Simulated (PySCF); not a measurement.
## Electronic structure of C$_{4}$H$_{6}$F$_{2}$O$_{2}$Si in real space

The calculation's input:

```
{"job": {"kind": "nmr", "xc": "PBE0", "basis": "pcSseg-1"}, "charge": 0, "multiplicity": 1}
O      1.848652    -1.419262    -0.962841
C      1.842930    -1.558605     0.231221
O      1.185829    -0.818596     1.093538
C      0.488544     0.257056     0.504950
F      1.238785     1.389154     0.763776
Si    -0.088815     0.122252    -1.338473
C     -1.527114     0.978226    -0.356784
C     -0.949198     0.495509     0.981656
F     -1.512498    -0.705022     1.340952
H      2.396731    -2.351412     0.753438
H     -0.548269    -1.190472    -1.762721
H      0.734236     0.931915    -2.215565
H     -1.516380     2.064448    -0.396513
H     -2.552100     0.646498    -0.498946
H     -1.045748     1.166300     1.840400
```

Run with:

```sh
OMP_NUM_THREADS=1 python probes_run.py task.json out
```

Geometry: GFN2-xTB.

These are results of PBE0/pcSseg-1, SCF density, gas phase, non-relativistic in PySCF, not measurements.

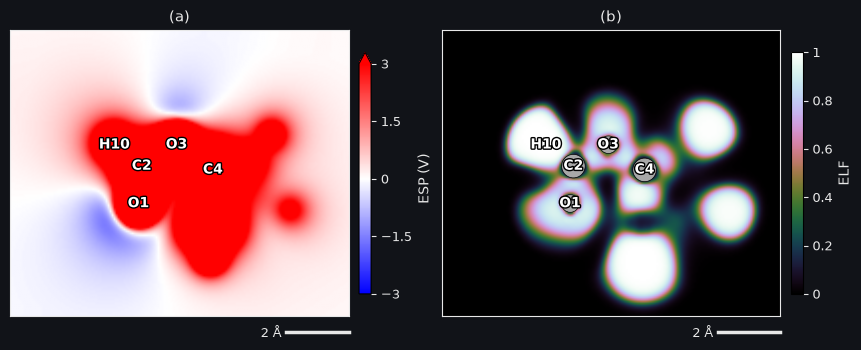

Figure 1. (a) molecular electrostatic potential; (b) electron localisation function on the plane of atoms C2, O3 and C4. Grey discs cover the atomic cores in the ELF map.

Read the bonding off the picture.

Atoms in the plane: O, C and H.
C–O (1.20 Å): the ELF peaks at about 0.85 between the atoms (a short, multiple covalent bond).
C–H (1.10 Å): the ELF climbs to about 1 towards the hydrogen, as it does in any bond to H (a covalent bond by its length).
C–O (1.31 Å): the ELF peaks at about 0.90 between the atoms; a shared but strongly polarised pair.
The ELF also peaks beside O1 and O3, away from the bonds: lone-pair regions.
In this plane, outside the dense part of the molecule, the potential is most negative (−1.5 V) near O1.

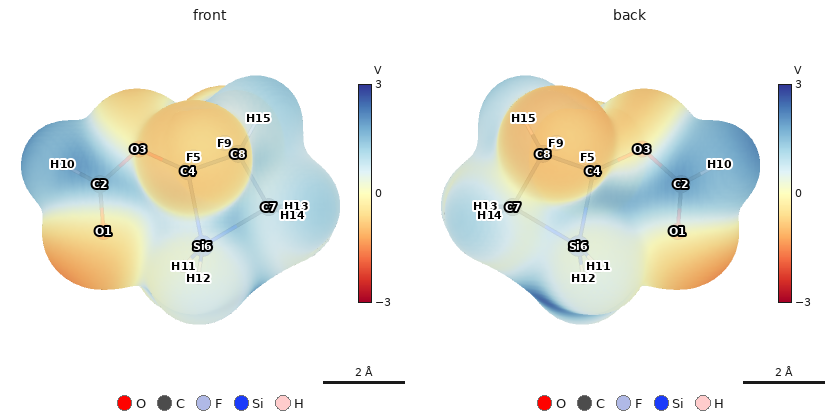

Figure 2. The molecular electrostatic potential painted on the density surface at 0.004 e/bohr³, seen from the front and from behind; the colour scale runs from red (negative) to blue (positive).

Which sites attract a positive test charge, and which a negative one?

A positive charge is drawn to the negative regions and a negative charge to the positive ones. The most negative region (about −1.3 V) lies over O1, the most positive (about +2.3 V) over Si6. O1 is a likely acceptor of a hydrogen bond.

What dipole moment does the calculation give?

Its dipole moment is 0.28 D.

Timing: the PBE0/pcSseg-1 NMR shielding run behind this (15 atoms in its input) took 71 s (wall time) on one thread of Arm Neoverse N1, with a peak memory of 0.84 GiB. The host was shared with other jobs.
